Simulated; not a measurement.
**Geometry relaxation, with input and output: CaSe**

The run: geometry relaxation of CaSe (2 atoms in the cell). Method and program: DFT PBE, scalar-relativistic, plane waves, PAW, no spin polarisation.

The structure was made by a generator, so it may or may not be a known phase. Figures and captions count atoms from 1; the log counts them from 0 in places.

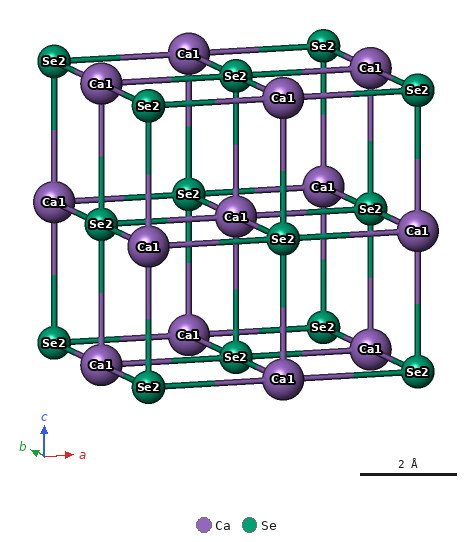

**Figure 1.** The starting structure (ball-and-stick view of the cell 4 times as large as that of the calculation, set on its symmetry axes, seen slightly off an axis; atoms are numbered from 1 in the order of the input). An atom can appear more than once, as a periodic image.

### Input
```yaml
crystal:
  lattice:
    - [0.0, 2.9786908139, 2.9786908139]
    - [2.9786908139, 0.0, 2.9786908139]
    - [2.9786908139, 2.9786908139, 0.0]
  atoms:
    - { symbol: Ca, position: [0.5, 0.5, 0.5] }
    - { symbol: Se, position: [0.0, 0.0, 0.0] }
basis:
  ecutwfc: 420
kpoints:
  mp_grid: { grid: [8, 8, 8] }
hamiltonian:
  xc: pbe
scf:
  occupations: { method: fixed }
output:
  forces: true
  stress: true
  eigenvalues: true
relax:
  adjacent_minimum: "off"
  f_tol: 0.001
  max_steps: 60
  cell: { stress_tol: 0.01 }
```

Launched with:
```bash
dft run input.yaml --threads 1 --pin off --max-ram 2560MiB --backend cpu --events-out ev --progress --plain --runs-dir out
```

### Log
```
Engine: dft, x86_64-unknown-linux-gnu
Pseudopotentials: kind: paw
Pseudopotential: Ca, paw, valence charge 10, recommended cutoff 420 eV (normal), Ca.paw
Pseudopotential: Se, paw, valence charge 16, recommended cutoff 420 eV (normal), Se.paw
Functional definition: PBE
  parameter kappa = 0.804
  parameter beta = 0.06672455060314922
  exchange = pbe_x(kappa = kappa, mu = beta*pi^2/3)
  correlation = pbe_c(beta = beta)
Crystal: 2 atoms, lattice volume = 52.857 Å³
Basis set: ecut = 420 eV, 1037 PW (Γ), exchange–correlation on 60×60×60 points (8 copies of the dense FFT grid, shifted against one another)
Bands: 17, of which v1, the nominal top of the filled ones, is band 13 counted from 1 (12 counted from 0)
Symmetry: 48 space group operations
Space group: Fm-3m (ITA 225), of the structure as read, at distance tolerance 3.8e-5 Å
k-points: 29 of 512
Non-local potential: Ca, projectors of the file, l = 0: 3, l = 1: 2, l = 2: 2
Non-local potential: Se, projectors of the file, l = 0: 2, l = 1: 2, l = 2: 3, l = 3: 1
PAW form: soft (Blöchl's): semilocal exchange-correlation on the pseudo side does not see the compensation charge
PAW one-centre angular grid: Ca, 110 points (default); XC on 64 Gauss nodes
PAW one-centre angular grid: Se, 590 points (default); XC on 64 Gauss nodes
Initial density: superposition of atomic densities (neutral atoms: chi_scale 0, normalization atom), corrected by the library's trained network
Initial wavefunctions: pseudopotential atomic-orbital guess
Functional: x = pbe(κ = 0.804, μ = 0.2195149727645171), c = pbe(β = 0.06672455060314922)
SCF iter   1: F=—  HF=-7290.003229 eV  |F-HF|=—  |Δ(HF+E_count)|=         —  Δρ=5.41e-4  dr2=1.56e-4  ethr=1.77e-3  ⟨swp⟩=4.1  Hψ=2371  notcnv=0  defer=12
preconditioner: auto → none  [insulator: Δε(μ)=2.072 eV  Ē_g=8.810 eV  n_scr=14 (ndim 8)  ℏωp=14.4 eV  f_vac=0.000  ε∞_Penn≈3.7]
SCF iter   2: F=—  HF=-7290.003047 eV  |F-HF|=—  |Δ(HF+E_count)|=   1.82e-4  Δρ=3.80e-4  dr2=1.49e-4  ethr=5.99e-7  ⟨swp⟩=2.1  Hψ=1166  notcnv=0  defer=52
SCF iter   3: F=—  HF=-7290.003021 eV  |F-HF|=—  |Δ(HF+E_count)|=   2.61e-5  Δρ=1.21e-4  dr2=4.04e-6  ethr=5.71e-7  ⟨swp⟩=2.1  Hψ=699  notcnv=0  defer=53
SCF iter   4: F=—  HF=-7290.003033 eV  |F-HF|=—  |Δ(HF+E_count)|=   1.25e-5  Δρ=7.21e-5  dr2=2.10e-6  ethr=1.55e-8  ⟨swp⟩=2.1  Hψ=835  notcnv=0  defer=1
SCF iter   5: F=—  HF=-7290.003036 eV  |F-HF|=—  |Δ(HF+E_count)|=   2.31e-6  Δρ=2.47e-5  dr2=3.91e-7  ethr=8.08e-9  ⟨swp⟩=2.0  Hψ=586  notcnv=0  defer=1
SCF iter   6: F=-7290.003035 eV  HF=-7290.003036 eV  |F-HF|=6.26e-8  |Δ(HF+E_count)|=   1.48e-8  Δρ=7.22e-6  dr2=5.34e-8  ethr=3.85e-10  ⟨swp⟩=6.2  Hψ=2718  notcnv=0
SCF 1 converged in 6 iterations: F = -7290.003035 eV  dr2 = 5.34e-8
  greatest PAW one-centre occupation: 1.000 electrons in one spin orbital (limit 2), on the Se atom at site 1 (counted from 0), in its partial waves of l = 2
relax step   1: F+E_penalty+E_count = -7290.00303547 eV  Δ(F+E_penalty+E_count) = +0.000e0 eV  max|allowed force component| = 2.702e-29 eV/Å  Δτ_max = 0.0000 Å  P = +0.018 GPa  Ω = 52.857 Å³  (6 SCF iters, dr2 threshold 1.00e-7 eV, accepted)
Crystal: 2 atoms, lattice volume = 52.884 Å³
Initial density: handed on by an earlier stage of this run
Initial wavefunctions: those handed on with the density
iter 1 solved again at ethr=5.10e-9 eV; its pass at ethr=3.10e-3 eV (dr2=1.33e-6 eV) is discarded
SCF iter   1: F=—  HF=-7290.003035 eV  |F-HF|=—  |Δ(HF+E_count)|=         —  Δρ=3.35e-5  dr2=1.28e-6  ethr=5.10e-9  ⟨swp⟩=2.1  Hψ=2355  notcnv=0
preconditioner: auto → none  [insulator: Δε(μ)=2.085 eV  Ē_g=8.820 eV  n_scr=14 (ndim 8)  ℏωp=14.4 eV  f_vac=0.000  ε∞_Penn≈3.7]
SCF iter   2: F=—  HF=-7290.003035 eV  |F-HF|=—  |Δ(HF+E_count)|=   2.66e-7  Δρ=1.47e-5  dr2=1.24e-7  ethr=4.92e-9  ⟨swp⟩=2.0  Hψ=688  notcnv=0
SCF iter   3: F=—  HF=-7290.003035 eV  |F-HF|=—  |Δ(HF+E_count)|=   2.47e-8  Δρ=6.38e-6  dr2=1.87e-8  ethr=4.76e-10  ⟨swp⟩=2.1  Hψ=850  notcnv=0
SCF iter   4: F=-7290.003035 eV  HF=-7290.003035 eV  |F-HF|=4.17e-10  |Δ(HF+E_count)|=   4.75e-9  Δρ=8.24e-7  dr2=5.57e-10  ethr=3.10e-12  ⟨swp⟩=3.7  Hψ=2449  notcnv=0
SCF 2 converged in 4 iterations: F = -7290.003035 eV  dr2 = 5.57e-10
relax step   2: F+E_penalty+E_count = -7290.00303540 eV  Δ(F+E_penalty+E_count) = +6.382e-8 eV  max|allowed force component| = 6.837e-29 eV/Å  Δτ_max = 0.0000 Å  P = -0.006 GPa  Ω = 52.884 Å³  energy of the carried Pulay correction = -1.097e-6 eV  (4 SCF iters, dr2 threshold 8.05e-10 eV, accepted)
Initial wavefunctions: pseudopotential atomic-orbital guess (no wavefunctions were taken with the density)
iter 1 solved again at ethr=3.68e-7 eV; its pass at ethr=3.10e-3 eV (dr2=9.57e-5 eV) is discarded
SCF iter   1: F=—  HF=-7290.003036 eV  |F-HF|=—  |Δ(HF+E_count)|=         —  Δρ=1.50e-6  dr2=8.71e-10  ethr=3.68e-7  ⟨swp⟩=2.4  Hψ=3492  notcnv=0  defer=46
eigensolver tolerance schedule: the retry pair's looser diagonalisation over-reported the residual by 109847.58 of it (diagonalisation noise at an unbounded share of the residual, at the tolerance the schedule requests for it); recorded, not acted on — ethr = c·dr2/N_el stays at c = 1.0e-1
preconditioner: auto → none  [insulator: Δε(μ)=2.083 eV  Ē_g=8.819 eV  n_scr=14 (ndim 8)  ℏωp=14.4 eV  f_vac=0.000  ε∞_Penn≈3.7]
SCF iter   2: F=—  HF=-7290.003038 eV  |F-HF|=—  |Δ(HF+E_count)|=   1.99e-6  Δρ=7.97e-7  dr2=2.12e-10  ethr=3.35e-12  ⟨swp⟩=3.6  Hψ=1257  notcnv=0  defer=2
SCF iter   3: F=—  HF=-7290.003038 eV  |F-HF|=—  |Δ(HF+E_count)|=  8.19e-12  Δρ=3.53e-7  dr2=3.76e-11  ethr=8.16e-13 (applied; sched 1.00e-12)  ⟨swp⟩=2.9  Hψ=862  notcnv=0  defer=2
SCF iter   4: F=—  HF=-7290.003038 eV  |F-HF|=—  |Δ(HF+E_count)|=  2.64e-11  Δρ=8.44e-8  dr2=2.95e-12  ethr=1.45e-13 (applied; sched 1.00e-12)  ⟨swp⟩=2.8  Hψ=859  notcnv=0  defer=2
SCF iter   5: F=-7290.003038 eV  HF=-7290.003038 eV  |F-HF|=1.82e-12  |Δ(HF+E_count)|=  3.64e-12  Δρ=2.14e-8  dr2=3.04e-13  ethr=1.00e-12  ⟨swp⟩=6.3  Hψ=2614  notcnv=0
SCF 3 converged in 5 iterations: F = -7290.003038 eV  dr2 = 3.04e-13
relax step   3: F+E_penalty+E_count = -7290.00303768 eV  Δ(F+E_penalty+E_count) = -2.275e-6 eV  max|allowed force component| = 7.152e-29 eV/Å  Δτ_max = 0.0000 Å  P = -0.006 GPa  Ω = 52.884 Å³  stress off target by 5.76e-3 GPa  SCF on the basis re-selected at this cell (its energy is not comparable with the rows above)  (5 SCF iters)
```

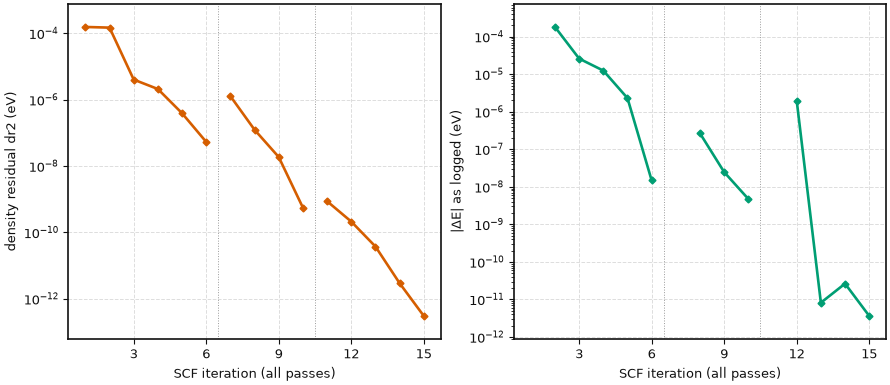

**Figure 2.** Convergence of the self-consistent field: density residual dr2 and size of the energy change against the SCF iteration. The dotted lines part the SCF passes of the relaxation: geometry steps, rejected trials and re-solves on a re-selected basis. The passes take 6, 4 and 5 iterations.

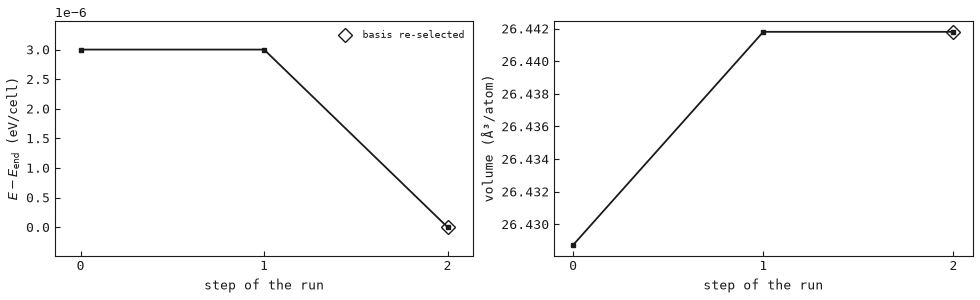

**Figure 3.** Progress of the relaxation, step by step (the first geometry is step 0 here and step 1 in the log). The energy rises by next to nothing (0.0 meV per cell of the calculation) in 1 geometry step. All forces vanish by symmetry, so only the cell relaxes. The pressure goes from 0.02 to −0.01 GPa. No atom moves by more than 0.005 Å. The cell stays as it was. The space group stays Fm-3m (No. 225). A last SCF at the same geometry on a re-selected plane-wave basis shifts the energy by next to nothing (0.0 meV per cell of the calculation).

```
basis re-selected at this cell: Δ(F+E_penalty+E_count) = -2.275e-6 eV, ΔP = -0.000 GPa vs the last step (what re-selecting the basis moved, of the pressure what is left beyond the Pulay correction that the steps carried, after the strain that the cell walked since its last selection, with what the two solves' SCF thresholds leave and, on support functions, any second-order correction that the steps lacked; it is no measure of the basis error at this ecutwfc). This SCF's stress stands 5.76e-3 GPa from its target on what of the cell is left free (relax.cell.stress_tol is 1.00e-2 GPa) and its largest allowed force component is 7.15e-29 eV/Å (relax.f_tol is 1.00e-3 eV/Å): within both
SCF converged after 5 iterations
Free energy (F): -7290.003038 eV
Harris-Foulkes:  -7290.003038 eV  (|F-HF|=1.82e-12)
Internal energy: -7290.003038 eV  (E = F + TS)
E sigma→0 (E₀):  -7290.003038 eV
Fermi energy:    6.828258 eV
--- Per-component energies (eV) ---
  E_band       = -517.314009
  E_kinetic    = 398.055373
  E_local      = -3231.952003  (includes V_loc(G=0)·N_el)
  E_nonlocal   = -533.225158
  E_hartree    = 1482.858195
  E_xc         = -243.014615
  E_vxc        = -271.448446  (∫ρ·V_xc dr)
  E_paw        = -2769.061724  (= ΣΔE_a)
  E_vpaw       = 155.540411  (= ΣTr[D̂ρ^β])
  E_aug_tail   = -0.000590  (compensation charges beyond the density's cutoff)
  E_ewald      = -2393.662514
  E_smearing   = -0.000000  (= −TS)
  E_closure    = -0.000000  (closes the sum)
  Σ components = -7290.003038   (vs F -7290.003038, Δ=0.00e0)
--- Forces (eV/Å), atoms counted from 1 ---
  atom   1  Ca    -0.00000000     0.00000000     0.00000000
  atom   2  Se     0.00000000    -0.00000000     0.00000000
  max |Σ_I F_I| component: 1.43e-28 eV/Å
--- Stress (GPa, compression-positive) ---
       -0.005758      -0.000000      -0.000000
       -0.000000      -0.005758      -0.000000
       -0.000000      -0.000000      -0.005758
  P = ⅓ Tr σ = -0.0058 GPa (-0.058 kbar)
--- Band table (eV; the first three rows and the last of 29) ---
  k-point 0: bands = ["-39.0090", "-39.0090", "-39.0038", "-39.0038", "-39.0038", "-33.0006", "-13.9887", "-13.9887", "-13.9887", "-4.8947", "6.8283", "6.8283", "6.8283", "10.0590", "10.5458", "10.5458", "10.5458"]
  k-point 1: bands = ["-39.0090", "-39.0090", "-39.0038", "-39.0038", "-39.0038", "-32.9997", "-14.0040", "-13.9897", "-13.9897", "-4.8075", "6.0791", "6.6005", "6.6005", "10.4091", "10.7505", "10.7505", "11.0634"]
  k-point 2: bands = ["-39.0090", "-39.0090", "-39.0038", "-39.0038", "-39.0038", "-32.9977", "-14.0405", "-13.9921", "-13.9921", "-4.5866", "4.8753", "6.1598", "6.1598", "10.5395", "11.2506", "11.2506", "12.4367"]
  k-point 28: bands = ["-39.0091", "-39.0089", "-39.0038", "-39.0038", "-39.0037", "-32.9925", "-14.0408", "-14.0408", "-14.0241", "-4.2611", "4.8993", "4.8993", "5.2058", "11.2121", "11.2121", "12.0165", "12.4800"]
--- Relaxed structure (2 steps of the walk, 2 accepted, 1 SCFs on fresh bases) ---
  F+E_penalty+E_count = -7290.00303768 eV   max|allowed force component| = 7.152e-29 eV/Å   (the final SCF, on the basis selected at the relaxed cell)
  cell:  # Å, volume = 52.8836 Å³
    - [1.655995910691067e-34, 2.979181863284872, 2.979181863284872]
    - [2.979181863284872, 8.916901057567284e-35, 2.979181863284872]
    - [2.979181863284872, 2.979181863284872, 2.547686016447795e-35]
  atoms:
    - { symbol: Ca, position: [0.5000000000000001, 0.5000000000000001, 0.5000000000000001] }
    - { symbol: Se, position: [1.1575947212518594e-37, -1.3154485468771127e-37, -1.8416279656279576e-37] }
```

### Trajectory as extended XYZ (Å, eV, eV/Å), 3 frames, from step=1 to step=3
```
2
Lattice="0.0000 2.9787 2.9787 2.9787 0.0000 2.9787 2.9787 2.9787 0.0000" Properties=species:S:1:pos:R:3:forces:R:3 step=1 energy=-7290.00303 pressure_GPa=0.02
Ca    2.9787    2.9787    2.9787    0.0000   0.0000   0.0000
Se    0.0000    0.0000    0.0000    0.0000   0.0000   0.0000
2
Lattice="0.0000 2.9792 2.9792 2.9792 0.0000 2.9792 2.9792 2.9792 0.0000" Properties=species:S:1:pos:R:3:forces:R:3 step=2 energy=-7290.00303 pressure_GPa=-0.01
Ca    2.9792    2.9792    2.9792    0.0000   0.0000   0.0000
Se    0.0000    0.0000    0.0000    0.0000   0.0000   0.0000
2
Lattice="0.0000 2.9792 2.9792 2.9792 0.0000 2.9792 2.9792 2.9792 0.0000" Properties=species:S:1:pos:R:3:forces:R:3 step=3 energy=-7290.00304 pressure_GPa=-0.01
Ca    2.9792    2.9792    2.9792    0.0000   0.0000   0.0000
Se    0.0000    0.0000    0.0000    0.0000   0.0000   0.0000
```

### Summary

```csv
quantity,value
outcome,converged
space group (tolerance 0.01 Å),Fm-3m (225)
electrons treated,26
free energy,−7290.0030 eV
Fermi energy,6.828 eV
gap on the k-point mesh,2.08 eV
pressure,−0.01 GPa
final volume,52.88 Å³
largest force (length of the vector) at the end,under 0.001 eV/Å
final cell,"a = 4.213 Å, b = 4.213 Å, c = 4.213 Å, α = 60.00°, β = 60.00°, γ = 60.00°"
hardware,"1 thread of Intel Xeon @ 2.50GHz (Skylake/Cascade Lake), 189 GiB of memory available, shared host"
wall time,11 s
peak memory,0.35 GiB
```
